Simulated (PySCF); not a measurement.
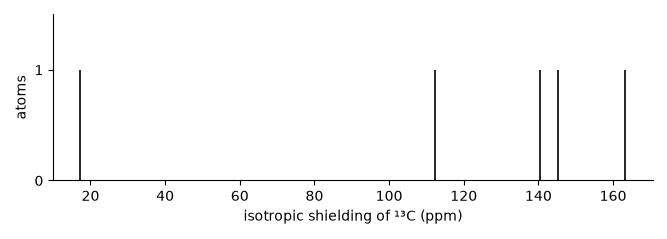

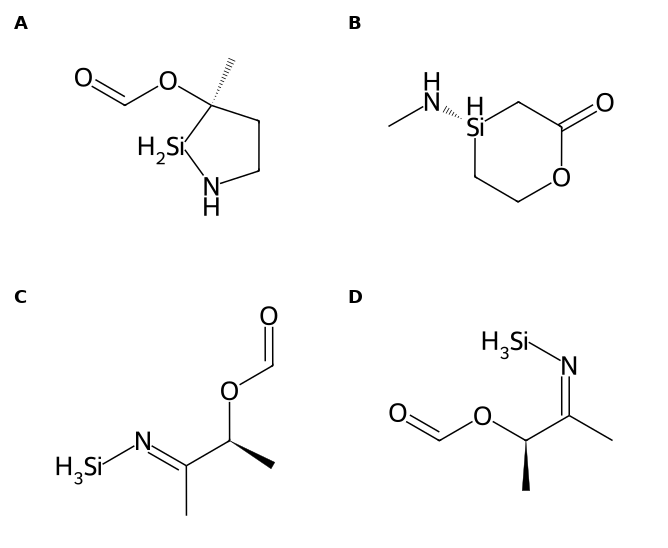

The sticks are computed shieldings of one of the molecules, for one fixed geometry (GFN2-xTB) with near-equal lines merged to their mean. Low shielding means a high chemical shift. Method: GIAO PBE0/pcSseg-1 NMR shielding, non-relativistic, gas phase (PySCF 2.14.0).

Question: Which molecule gives this pattern?

Answer: A, `C[C@]1(OC=O)CCN[SiH2]1`. Its 5 C atoms give lines at 17.3, 112.3, 140.5, 145.3, 163.3 ppm.

The geometry is semi-empirical. Around Si such bond lengths and angles can be off by a tenth of an ångström or more and by several degrees, and values that hang on the shape move with them.

Run times: 4 timed runs behind this (PBE0/pcSseg-1 NMR shielding; inputs of 20 atoms) needed 36 to 44 s of wall time each, on one thread of Arm Neoverse V2. The hosts were shared with other jobs, which can slow a run.
